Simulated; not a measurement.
# AlClFH: molecular dynamics

Aim: follow the molecule's vibrations and see whether its bonds hold. The start is relaxed first. Runs: 150 steps of 0.5 fs under a Nosé-Hoover thermostat at 500 K; 150 steps of 0.5 fs under a Langevin thermostat, set from 2000 K to 6000 K by a schedule.

Method: RKS PBE/def2-SVPD.

## (1) The structure to begin with

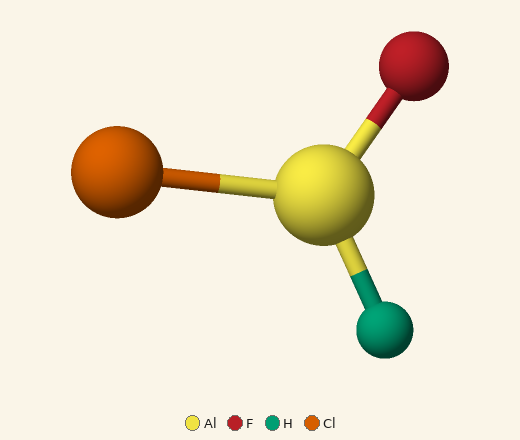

Start, viewed from a chosen angle; aluminium yellow, fluorine red, hydrogen teal, chlorine orange.

Structure file:

```xyz
4

Al    0.0000    0.0000    0.0000
F     0.0000    0.0000    1.6900
H     1.3510    0.0000   -0.7800
Cl   -1.9312    0.0000   -1.1150
```

## (2) Preparing the start

Contents of input.yaml:

```yaml
crystal:
  periodic: [false, false, false]
  atoms:
    - { symbol: Al, position_ang: [0.0, 0.0, 0.0] }
    - { symbol: F, position_ang: [0.0, 0.0, 1.69] }
    - { symbol: H, position_ang: [1.351, 0.0, -0.78] }
    - { symbol: Cl, position_ang: [-1.9312, 0.0, -1.115] }
basis:
  gaussian: { orbitals: def2-SVPD }
hamiltonian:
  xc: pbe
relax:
  f_tol: 0.02
  max_steps: 40
```

Command:

```
$ dft run input.yaml --threads 2 --pin off --max-ram 3072MiB --backend cpu --events-out ev --progress --plain --runs-dir out
```

The program printed, cut to the lines that bear on the results:

```text
Warning: RAYON_NUM_THREADS=2 ignored (pool sized by the plan → 2); use --threads N
[...]
Functional definition: PBE
[...]
754 factors; their error is unknown
[...]
mean field -21837.09131324 eV, -802.4983040496 hartree, gradient 3.8e-5 eV, S^2 0.000000; 0 other end points of the search recorded, 0 dependent functions left out
[...]
reference -21837.09135718 eV, -802.4983056640 hartree; 20, 20 occupied and 62, 62 virtual orbitals, 754 factors
relax step   1: F+E_penalty+E_count = -21837.09131324 eV  Δ(F+E_penalty+E_count) = +0.000e0 eV  max|allowed force component| = 1.272e0 eV/Å  Δτ_max = 0.0000 Å  (27 SCF iters, accepted)
[...]
relax step   3: F+E_penalty+E_count = -21837.18626427 eV  Δ(F+E_penalty+E_count) = -6.935e-3 eV  max|allowed force component| = 7.879e-2 eV/Å  Δτ_max = 0.0207 Å  (28 SCF iters, accepted)
[...]
relax step   4: F+E_penalty+E_count = -21837.18656187 eV  Δ(F+E_penalty+E_count) = -2.976e-4 eV  max|allowed force component| = 6.780e-3 eV/Å  Δτ_max = 0.0057 Å  (30 SCF iters, accepted)
754 factors; their error is unknown
mean field -21837.18656187 eV, -802.5018043722 hartree, gradient 1.6e-5 eV, S^2 0.000000; 1 other end points of the search recorded, 0 dependent functions left out
[...]
reference -21837.18660602 eV, -802.5018059944 hartree; 20, 20 occupied and 62, 62 virtual orbitals, 754 factors
Total energy: -21837.18660602 eV, -802.5018059944 hartree
Atom 0 at    -0.018140     0.000000    -0.028952 Å, force    -0.006780     0.000000     0.000916 eV/Å
Atom 1 at    -0.048005    -0.000000     1.658285 Å, force     0.002922    -0.000000    -0.005926 eV/Å
Atom 2 at     1.357672    -0.000000    -0.790313 Å, force     0.002631    -0.000000     0.003341 eV/Å
Atom 3 at    -1.871727    -0.000000    -1.044020 Å, force     0.001228    -0.000000     0.001669 eV/Å
Dipole moment:     0.219957    -0.000000    -0.204209 e Å
```

It took 4.7 s on 2 threads of Arm Neoverse V1, shared host; peak memory 0.13 GiB.

Relaxation path:

```csv
step,energy from step 1 (eV),largest force component (eV/Å)
1,0.0000,1.2718
2,-0.0880,0.4489
3,-0.0950,0.0788
4,-0.0952,0.0068
```

Step 1 is the start.

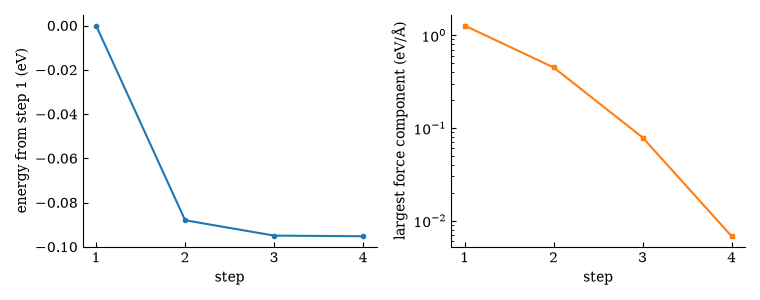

How energy and force went from step to step.

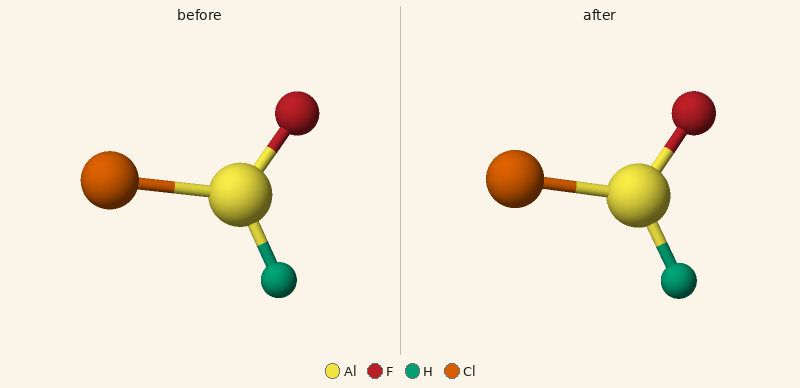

Before and after, at one scale.

After: Bond lengths: Al1–F2 1.688 Å, Al1–H3 1.572 Å, Al1–Cl4 2.113 Å. Angles: F2–Al1–H3 120.0°, F2–Al1–Cl4 117.7°, H3–Al1–Cl4 122.3°.

## (3) Run 1

150 steps of 0.5 fs under a Nosé-Hoover thermostat at 500 K, from the relaxed start.

Contents of input.yaml:

```yaml
crystal:
  periodic: [false, false, false]
  atoms:
    - { symbol: Al, position_ang: [-0.01814, 0.0, -0.028952] }
    - { symbol: F, position_ang: [-0.048005, 0.0, 1.658285] }
    - { symbol: H, position_ang: [1.357672, 0.0, -0.790313] }
    - { symbol: Cl, position_ang: [-1.871727, 0.0, -1.04402] }
basis:
  gaussian: { orbitals: def2-SVPD }
hamiltonian:
  xc: pbe
md:
  timestep: 0.5
  n_steps: 150
  ensemble: nvt_nose_hoover
  temperature: 500.0
  initial_velocities: maxwell_boltzmann
  seed: 374367
```

Command:

```
$ dft run input.yaml --threads 2 --pin off --max-ram 3072MiB --backend cpu --events-out ev --progress --plain --runs-dir out
```

The program printed, cut to the lines that bear on the results:

```text
Warning: RAYON_NUM_THREADS=2 ignored (pool sized by the plan → 2); use --threads N
[...]
[... 1 set-up line as earlier in the session ...]
[...]
754 factors; their error is unknown
[...]
mean field -21837.18656299 eV, -802.5018044133 hartree, gradient 3.6e-5 eV, S^2 0.000000; 0 other end points of the search recorded, 0 dependent functions left out
[...]
reference -21837.18660711 eV, -802.5018060346 hartree; 20, 20 occupied and 62, 62 virtual orbitals, 754 factors
md step     0: t =     0.00 fs  T =   500.0 K  F+E_penalty+E_count = -21837.18656299 eV  E_kin = 0.129260 eV  conserved = -21837.05730299 eV  (27 SCF iters)
[...]
md step    19: t =     9.50 fs  T =   338.2 K  F+E_penalty+E_count = -21837.14460836 eV  E_kin = 0.087425 eV  conserved = -21837.05728117 eV  (29 SCF iters)
[...]
md step    38: t =    19.00 fs  T =   214.3 K  F+E_penalty+E_count = -21837.11210609 eV  E_kin = 0.055410 eV  conserved = -21837.05724379 eV  (29 SCF iters)
[...]
md step    57: t =    28.50 fs  T =   229.3 K  F+E_penalty+E_count = -21837.11493892 eV  E_kin = 0.059281 eV  conserved = -21837.05722783 eV  (29 SCF iters)
[...]
md step    74: t =    37.00 fs  T =   163.1 K  F+E_penalty+E_count = -21837.09643886 eV  E_kin = 0.042164 eV  conserved = -21837.05721414 eV  (29 SCF iters)
md step    75: t =    37.50 fs  T =   152.3 K  F+E_penalty+E_count = -21837.09357630 eV  E_kin = 0.039384 eV  conserved = -21837.05720331 eV  (29 SCF iters)
```

## (4) More of the same log: dynamics from the start

Output, continued, cut to the lines that bear on the results:

```text
md step    76: t =    38.00 fs  T =   143.7 K  F+E_penalty+E_count = -21837.09125395 eV  E_kin = 0.037137 eV  conserved = -21837.05719636 eV  (29 SCF iters)
[...]
md step    94: t =    47.00 fs  T =    86.0 K  F+E_penalty+E_count = -21837.07507043 eV  E_kin = 0.022236 eV  conserved = -21837.05717692 eV  (29 SCF iters)
[...]
md step   112: t =    56.00 fs  T =   156.1 K  F+E_penalty+E_count = -21837.09139804 eV  E_kin = 0.040343 eV  conserved = -21837.05719251 eV  (29 SCF iters)
[...]
md step   130: t =    65.00 fs  T =   282.8 K  F+E_penalty+E_count = -21837.12003976 eV  E_kin = 0.073099 eV  conserved = -21837.05720223 eV  (29 SCF iters)
[...]
md step   148: t =    74.00 fs  T =   408.2 K  F+E_penalty+E_count = -21837.14553278 eV  E_kin = 0.105525 eV  conserved = -21837.05721191 eV  (29 SCF iters)
[...]
md step   149: t =    74.50 fs  T =   424.8 K  F+E_penalty+E_count = -21837.14935363 eV  E_kin = 0.109816 eV  conserved = -21837.05722796 eV  (29 SCF iters)
[...]
md step   150: t =    75.00 fs  T =   441.6 K  F+E_penalty+E_count = -21837.15319570 eV  E_kin = 0.114150 eV  conserved = -21837.05724484 eV  (26 SCF iters)
Total energy: -21837.15324017 eV, -802.5005798222 hartree
Atom 0 at     0.006299     0.006893    -0.054487 Å, force     0.300949    -0.092761     0.434549 eV/Å
Atom 1 at    -0.090588    -0.000539     1.641644 Å, force     0.027652     0.030267    -0.219216 eV/Å
Atom 2 at     1.489201    -0.034639    -0.652451 Å, force    -0.413110     0.040561    -0.063435 eV/Å
Atom 3 at    -1.871247    -0.003973    -1.019587 Å, force     0.084509     0.021934    -0.151898 eV/Å
Dipole moment:     0.225092     0.017817    -0.274538 e Å
```

Wall time 2.2 min (2 threads of Arm Neoverse V1, shared host); peak memory 0.13 GiB.

## (5) The trajectory

One step in 8; energies are changes from step 0:

```csv
time (fs),T (K),potential energy change (meV/atom),conserved energy change (meV/atom)
0.0,500,0.0,0.00
4.0,418,5.3,0.02
8.0,367,8.6,0.01
12.0,255,15.9,0.03
16.0,227,17.8,0.01
20.0,202,19.5,0.02
24.0,222,18.2,0.02
28.0,235,17.5,0.01
32.0,225,18.3,0.01
36.0,188,20.9,0.02
40.0,134,24.5,0.02
44.0,129,25.0,0.01
48.0,93,27.4,0.03
52.0,144,24.3,0.01
56.0,156,23.8,0.03
60.0,255,17.8,0.00
64.0,264,17.7,0.03
68.0,349,12.8,0.01
72.0,361,12.9,0.03
75.0,442,8.3,0.01
```

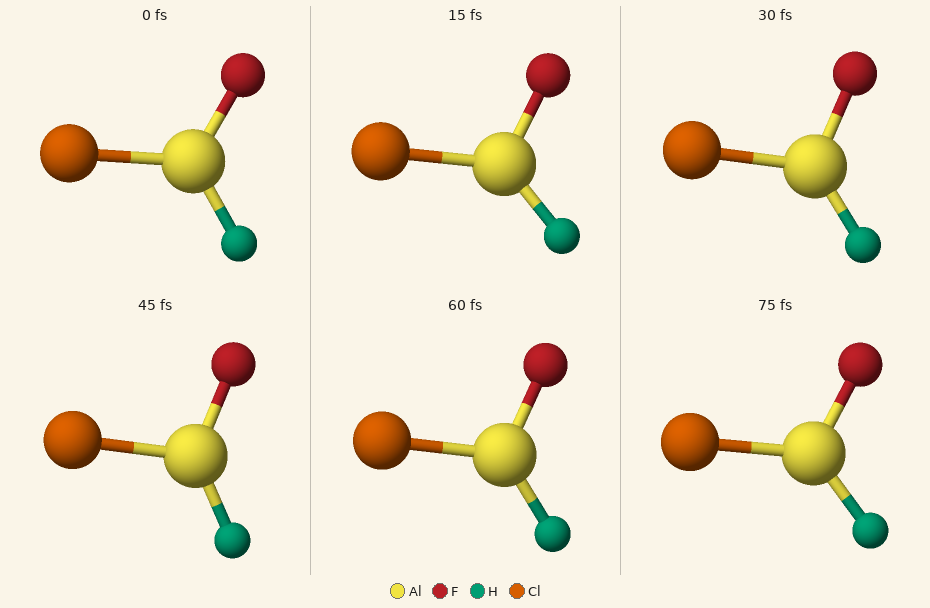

Six frames of the run, seen from a chosen angle. Sticks join atoms within a bonding distance in each frame.

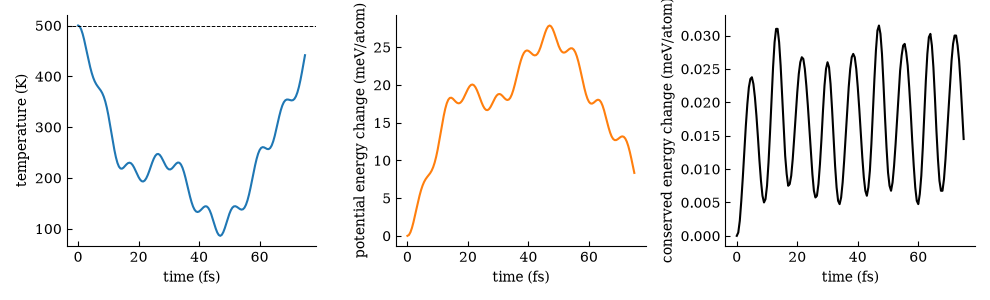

Traces against time; each panel has its own scale. The dashed line is the set temperature.

## (6) Frames from the trajectory

Positions (Å) and forces (eV/Å):

```xyz
4
time_fs=9.5 T=338 dE=0.0420
Al    0.007    0.016   -0.043   -0.090   -0.312   -0.272
F    -0.091   -0.008    1.621   -0.015    0.108    0.622
H     1.446   -0.161   -0.642   -0.009    0.118   -0.219
Cl   -1.870   -0.004   -1.018    0.115    0.085   -0.130
4
time_fs=19.0 T=214 dE=0.0745
Al    0.031    0.023   -0.065    0.106   -0.491    0.078
F    -0.135   -0.011    1.609    0.128    0.153    0.260
H     1.495   -0.231   -0.645   -0.334    0.221   -0.084
Cl   -1.866   -0.005   -0.994    0.100    0.117   -0.254
4
time_fs=28.0 T=235 dE=0.0699
Al    0.050    0.017   -0.081   -0.690   -0.277    0.743
F    -0.170   -0.008    1.607    0.381    0.104   -0.270
H     1.430   -0.151   -0.765    0.284    0.090   -0.163
Cl   -1.860   -0.004   -0.978    0.025    0.083   -0.310
4
time_fs=37.5 T=152 dE=0.0930
Al    0.057    0.000   -0.081   -0.047    0.044    0.000
F    -0.191    0.000    1.597    0.518   -0.010   -0.097
H     1.420    0.028   -0.941   -0.360   -0.024    0.440
Cl   -1.854   -0.001   -0.968   -0.111   -0.010   -0.342
4
time_fs=47.0 T=86 dE=0.1115
Al    0.053   -0.015   -0.075   -0.812    0.282    0.076
F    -0.190    0.007    1.583    0.447   -0.106    0.446
H     1.333    0.190   -0.897    0.591   -0.073   -0.135
Cl   -1.849    0.002   -0.966   -0.225   -0.102   -0.387
4
time_fs=56.0 T=156 dE=0.0952
Al    0.036   -0.020   -0.072    0.440    0.538   -0.342
F    -0.170    0.010    1.587    0.294   -0.143    0.556
H     1.446    0.258   -0.805   -0.431   -0.271    0.239
Cl   -1.850    0.002   -0.973   -0.304   -0.124   -0.453
4
time_fs=65.5 T=295 dE=0.0635
Al    0.021   -0.011   -0.073   -0.262    0.244    0.758
F    -0.134    0.007    1.613    0.134   -0.101    0.000
H     1.450    0.152   -0.633    0.326   -0.070   -0.363
Cl   -1.858    0.000   -0.991   -0.198   -0.073   -0.395
4
time_fs=75.0 T=442 dE=0.0334
Al    0.006    0.007   -0.054    0.301   -0.093    0.434
F    -0.091   -0.001    1.642    0.028    0.030   -0.219
H     1.489   -0.035   -0.652   -0.413    0.041   -0.063
Cl   -1.871   -0.004   -1.020    0.085    0.022   -0.152
```

Reading of run 1. Against a set 500 K the second half averages 216 K, going from 152 to 442 K over that half; 20 meV/atom has gone into potential energy, and a thermostat that acts over some 100 fs has not made it up in 75 fs. The conserved energy strays from its start by at most 0.03 meV/atom, 0.2 % of the mean kinetic energy, so a step of 0.5 fs is short enough over this time. The bonds all hold.

## (7) Run 2

150 steps of 0.5 fs under a Langevin thermostat, set from 2000 K to 6000 K by a schedule, starting from the last frame of an earlier run, with new velocities.

Contents of input.yaml:

```yaml
crystal:
  periodic: [false, false, false]
  atoms:
    - { symbol: Al, position_ang: [0.006299, 0.006893, -0.054487] }
    - { symbol: F, position_ang: [-0.090588, -0.000539, 1.641644] }
    - { symbol: H, position_ang: [1.489201, -0.034639, -0.652451] }
    - { symbol: Cl, position_ang: [-1.871247, -0.003973, -1.019587] }
basis:
  gaussian: { orbitals: def2-SVPD }
hamiltonian:
  xc: pbe
md:
  timestep: 0.5
  n_steps: 150
  ensemble: nvt_langevin
  temperature: 2000.0
  initial_velocities: maxwell_boltzmann
  seed: 919500
  friction: 0.005
  temperature_schedule:
    - { n_steps: 37, end_temperature: 2000.0 }
    - { n_steps: 113, end_temperature: 6000.0 }
```

Command:

```
$ dft run input.yaml --threads 2 --pin off --max-ram 3072MiB --backend cpu --events-out ev --progress --plain --runs-dir out
```

The program printed, cut to the lines that bear on the results:

```text
Warning: RAYON_NUM_THREADS=2 ignored (pool sized by the plan → 2); use --threads N
[...]
[... 1 set-up line as earlier in the session ...]
[...]
754 factors; their error is unknown
[...]
mean field -21837.15319521 eV, -802.5005781699 hartree, gradient 3.2e-5 eV, S^2 0.000000; 0 other end points of the search recorded, 0 dependent functions left out
[...]
reference -21837.15323975 eV, -802.5005798066 hartree; 20, 20 occupied and 62, 62 virtual orbitals, 754 factors
md step     0: t =     0.00 fs  T =  1500.0 K (target 2000.0 K)  F+E_penalty+E_count = -21837.15319521 eV  E_kin = 0.775560 eV  (25 SCF iters)
[...]
md step    19: t =     9.50 fs  T =   685.9 K (target 2000.0 K)  F+E_penalty+E_count = -21836.71742655 eV  E_kin = 0.354662 eV  (29 SCF iters)
[...]
md step    38: t =    19.00 fs  T =  1003.9 K (target 2017.7 K)  F+E_penalty+E_count = -21836.82642886 eV  E_kin = 0.519043 eV  (29 SCF iters)
[...]
md step    57: t =    28.50 fs  T =  1737.3 K (target 2690.3 K)  F+E_penalty+E_count = -21836.84982245 eV  E_kin = 0.898233 eV  (29 SCF iters)
[...]
md step    74: t =    37.00 fs  T =  1654.8 K (target 3292.0 K)  F+E_penalty+E_count = -21836.82549038 eV  E_kin = 0.855577 eV  (26 SCF iters)
md step    75: t =    37.50 fs  T =  1689.4 K (target 3327.4 K)  F+E_penalty+E_count = -21836.87350146 eV  E_kin = 0.873477 eV  (29 SCF iters)
```

## (8) The output, continued: dynamics from the last frame of an earlier run

Output, continued, cut to the lines that bear on the results:

```text
md step    76: t =    38.00 fs  T =  1763.1 K (target 3362.8 K)  F+E_penalty+E_count = -21836.92226347 eV  E_kin = 0.911595 eV  (28 SCF iters)
[...]
md step    94: t =    47.00 fs  T =  1128.4 K (target 4000.0 K)  F+E_penalty+E_count = -21836.39488854 eV  E_kin = 0.583409 eV  (29 SCF iters)
[...]
md step   112: t =    56.00 fs  T =  1298.0 K (target 4637.2 K)  F+E_penalty+E_count = -21836.26244499 eV  E_kin = 0.671120 eV  (29 SCF iters)
[...]
md step   130: t =    65.00 fs  T =  2529.1 K (target 5274.3 K)  F+E_penalty+E_count = -21836.91320915 eV  E_kin = 1.307672 eV  (26 SCF iters)
[...]
md step   148: t =    74.00 fs  T =  1386.9 K (target 5911.5 K)  F+E_penalty+E_count = -21836.23765108 eV  E_kin = 0.717080 eV  (26 SCF iters)
[...]
md step   149: t =    74.50 fs  T =  1178.3 K (target 5946.9 K)  F+E_penalty+E_count = -21836.18076132 eV  E_kin = 0.609218 eV  (29 SCF iters)
[...]
md step   150: t =    75.00 fs  T =  1101.7 K (target 5982.3 K)  F+E_penalty+E_count = -21836.14975718 eV  E_kin = 0.569611 eV  (25 SCF iters)
Total energy: -21836.14979937 eV, -802.4637040528 hartree
Atom 0 at     0.043792     0.556434     0.443190 Å, force    -3.869160    -0.157971    -4.757607 eV/Å
Atom 1 at     0.105878    -0.039349     1.884209 Å, force     0.037727    -1.616572     4.237277 eV/Å
Atom 2 at     1.174577     1.151583    -0.223181 Å, force     1.823116     1.161897    -1.051797 eV/Å
Atom 3 at    -1.914255     0.034282    -0.972958 Å, force     2.008317     0.612645     1.572127 eV/Å
Dipole moment:     0.472213     0.295116     0.181364 e Å
```

Wall time 2.2 min (2 threads of Arm Neoverse V1, shared host); peak memory 0.14 GiB.

## (9) Frames and traces

One step in 11; energies are changes from step 0:

```csv
time (fs),T (K),potential energy change (meV/atom)
0.0,1500,0.0
5.5,1044,68.5
11.0,470,120.7
16.5,867,105.9
22.0,1607,41.6
27.5,2029,53.7
33.0,1477,134.5
38.5,2016,45.7
44.0,2080,88.1
49.5,857,233.3
55.0,1189,229.1
60.5,2275,75.7
66.0,2471,70.1
71.5,1876,144.1
75.0,1102,250.9
```

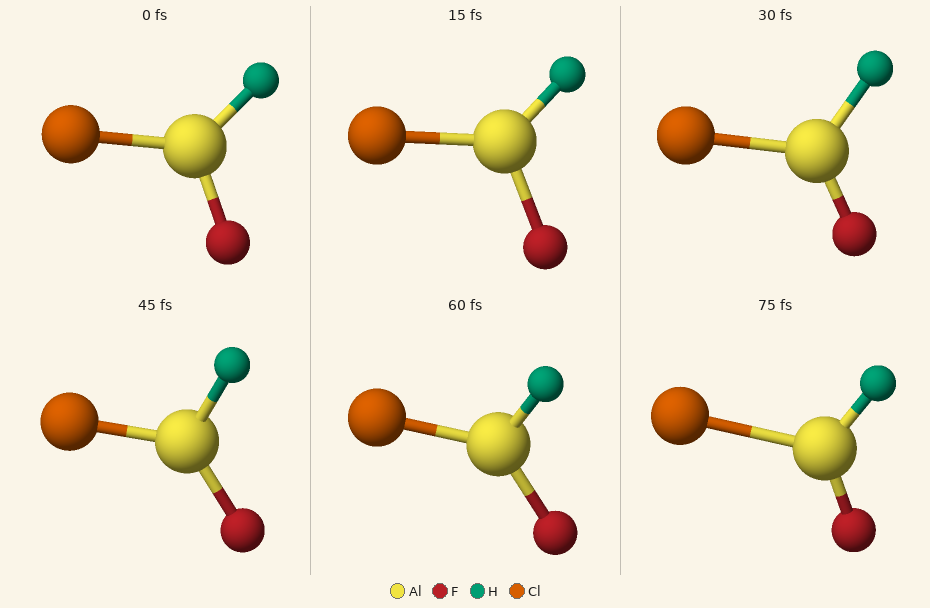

The system at six times, viewed from a chosen angle. Sticks join atoms within a bonding distance in each frame.

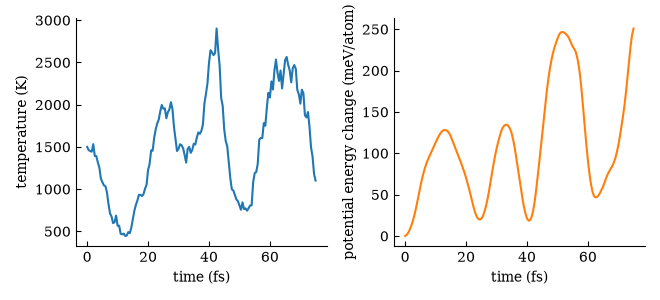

Traces against time; each panel has its own scale.

## (10) Frames from the trajectory

Positions (Å) and forces (eV/Å):

```xyz
4
time_fs=9.5 T=686 dE=0.4358
Al    0.007    0.114   -0.128    0.186   -0.803    3.329
F    -0.021   -0.008    1.762    0.018    0.380   -3.116
H     1.472   -0.094   -0.715   -0.319    0.256   -0.110
Cl   -1.898   -0.036   -1.019    0.115    0.167   -0.102
4
time_fs=19.0 T=1004 dE=0.3268
Al    0.024    0.205   -0.072   -1.368   -1.062    2.845
F     0.037   -0.026    1.754   -0.059    0.553   -2.629
H     1.391    0.082   -0.728    0.655    0.218   -0.494
Cl   -1.922   -0.047   -0.994    0.772    0.291    0.277
4
time_fs=28.0 T=1950 dE=0.2594
Al    0.009    0.274    0.078    0.179    0.060   -4.142
F     0.104   -0.008    1.648    0.070   -0.361    2.928
H     1.444    0.480   -0.800   -1.158    0.010    0.665
Cl   -1.898   -0.073   -0.961    0.908    0.291    0.550
4
time_fs=37.5 T=1689 dE=0.2797
Al   -0.037    0.324    0.151   -1.663    0.275   -3.446
F     0.195    0.001    1.676    0.442   -0.842    3.769
H     0.984    0.948   -0.730    1.197    0.642   -0.662
Cl   -1.829   -0.081   -0.937    0.024   -0.075    0.339
4
time_fs=47.0 T=1128 dE=0.7583
Al   -0.145    0.350    0.111    4.402    1.932    3.305
F     0.273   -0.001    1.871   -0.749    0.292   -2.677
H     0.822    1.492   -0.756   -0.539   -1.126    0.961
Cl   -1.756   -0.022   -0.925   -3.113   -1.098   -1.589
4
time_fs=56.0 T=1298 dE=0.8907
Al   -0.173    0.373    0.165    2.348   -0.570    5.222
F     0.310   -0.030    1.954   -1.017    0.377   -3.071
H     0.635    1.403   -0.485    1.500    1.262   -0.688
Cl   -1.771    0.036   -0.927   -2.832   -1.069   -1.463
4
time_fs=65.5 T=2565 dE=0.2595
Al   -0.077    0.436    0.329    0.276    1.049   -1.467
F     0.227   -0.035    1.924   -0.303   -0.153   -0.194
H     1.105    1.470   -0.383   -1.024   -0.972    0.639
Cl   -1.851    0.042   -0.964    1.051    0.076    1.022
4
time_fs=75.0 T=1102 dE=1.0034
Al    0.044    0.556    0.443   -3.869   -0.158   -4.758
F     0.106   -0.039    1.884    0.038   -1.617    4.237
H     1.175    1.152   -0.223    1.823    1.162   -1.052
Cl   -1.914    0.034   -0.973    2.008    0.613    1.572
```

Reading of run 2. The set-point goes from 2000 to 6000 K in 75 fs, and the last tenth of the run averages 1871 K. Such a rate, of order 10^17 K/s, is far beyond any furnace or quench, and the atoms lag the set-point. No bond forms or breaks.

## (11) Results

| quantity | value |
| --- | --- |
| relaxation of the start | 3 moves, 0.095 eV lower |
| run 1: length | 150 steps of 0.5 fs |
| run 1: temperature, first and last step | 500 and 442 K |
| run 1: temperature, second half | mean 216 K, from 86 to 442 K |
| run 1: potential energy, second half | +20 meV/atom from this run's first step |
| run 1: largest change of the conserved energy | 0.03 meV/atom |
| run 1: bonds formed or broken | 0 |
| run 2: length | 150 steps of 0.5 fs |
| run 2: temperature, first and last step | 1500 and 1102 K |
| run 2: temperature, second half | mean 1801 K, from 745 to 2902 K |
| run 2: potential energy, second half | +134 meV/atom from this run's first step |
| run 2: bonds formed or broken | 0 |

Mean temperatures of the second halves: 216 K, 1801 K. No bond formed or broke in any run. 75 fs on 4 atoms is far too short and small for converged averages. The nuclei move classically, without zero-point motion, which matters most for hydrogen.
